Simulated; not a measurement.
System: the nobelium ion No³⁺, configuration [Rn] 5f13 (high spin). The calculation used the in-house radial solver at this level: scalar-relativistic Kohn-Sham, r2SCAN, spin-polarised, spherical densities, finite nucleus.

```
Z 102
configuration [Hg] 5f13 6p3 6p3
relativity scalar-relativistic
functional r2scan,r2scan
spin polarised
nucleus finite rms 5.8989 fm
c 137.035999084
```

Launched within a batch that task.json describes:
```bash
python run_ks.py task.json out
```

Wanted: the number of electrons inside radius r (solid) and the radial density 4πr²ρ (dashed).

The count levels off at 99 electrons. Half of them lie within 0.313 bohr, 90 % within 1.17 bohr and 99 % within 2.14 bohr. The radial density has minima at 0.0145, 0.0643, 0.179 and 0.499 bohr, where the count stands at 1.8, 10.7, 30.3 and 63.3; these part the shells that the density resolves.

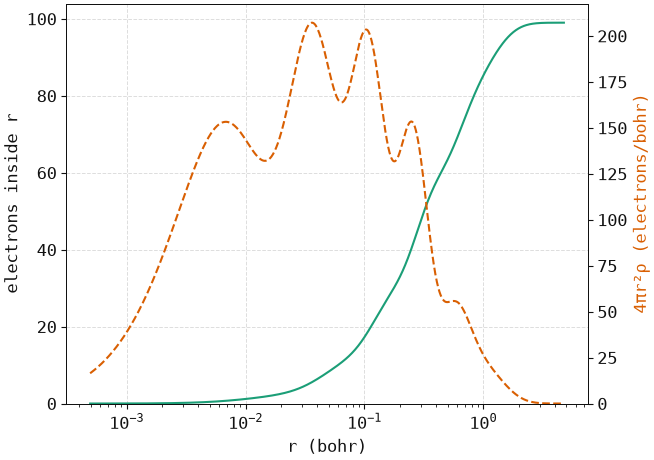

Run time: the run behind this needed 0.42 s on one thread of Arm Neoverse N1. The host was shared with other jobs, which can slow a run.
